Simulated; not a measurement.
# Y on the Ti(0001) surface

Y atoms on one face of a Ti(0001) slab of four planes, one for every nine atoms of the outermost plane. The atoms were relaxed with PBE. Deeper planes are drawn paler.

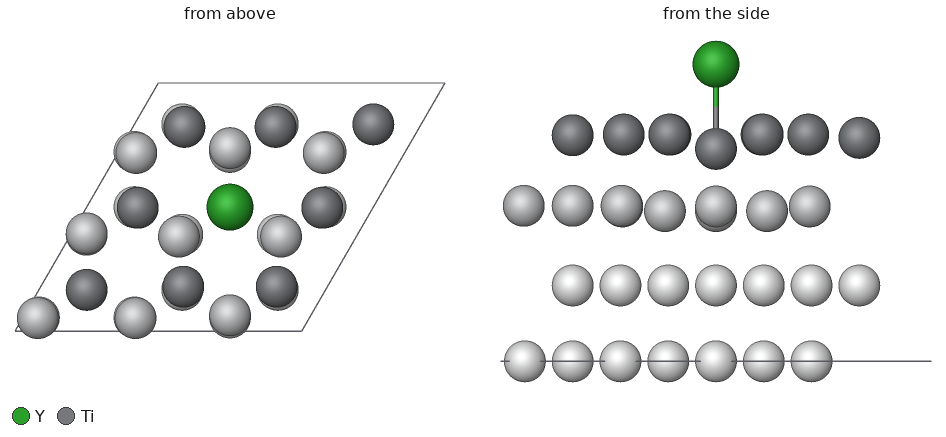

Each Y sits on top of one atom, 2.24 Å above the outermost plane of Ti, with Y–Ti distances of 2.61 Å. Whether another site would be lower in energy isn't told by this run.

Cost of the run (relaxation of atoms, PBE, YTi36, 37 atoms, k-mesh 4×4×1, cutoff 420 eV): 34 min of wall time on 4 threads of Arm Neoverse V1, shared host.
